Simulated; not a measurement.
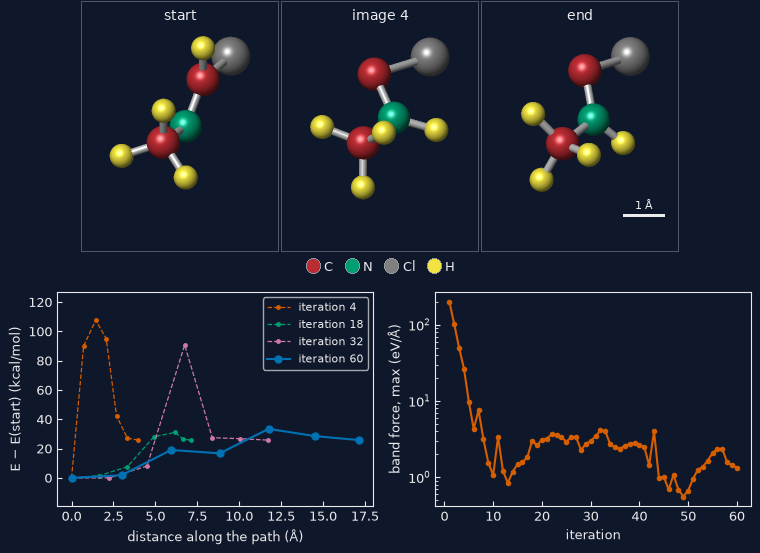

A nudged-elastic-band calculation for C₂H₄ClN. Images are numbered from 0 (start) to 6 (end). The plot follows the band through its iterations. Style: ball-and-stick. Shown from a free direction.

These are results of an electronic-structure code, RKS CAM-B3LYP/def2-SVP, not measurements. Settings: 5 movable images; climbing image; force threshold 0.03 eV/Å; iteration limit 60; starting path through a guess of the saddle point.

### Did the band converge, and can the barrier be trusted?

The result isn't final. The band hadn't converged when the run stopped after 60 iterations. The largest component of the band force went from 200 to 1.3 eV/Å. The barrier read from it is provisional: over the last two iterations the highest image moved from 39.0 kcal/mol to 33.5 kcal/mol. The first iteration put the highest image at 831.0 kcal/mol. The energy climbs by 33.5 kcal/mol to image 4 and then falls by 7.7 kcal/mol, so the end point sits at +25.8 kcal/mol. The profile has 2 maxima (images 2, 4) with a dip at image 3 (+16.8 kcal/mol), which on an unconverged band is provisional.

The CAM-B3LYP/def2-SVP path search behind this (8 atoms in its input) lasted 3.3 min of wall time on 2 threads of AMD EPYC 9R45 (Zen 5), with a peak memory of 0.19 GiB. The host was shared, so the time is rough. The program was a development build.
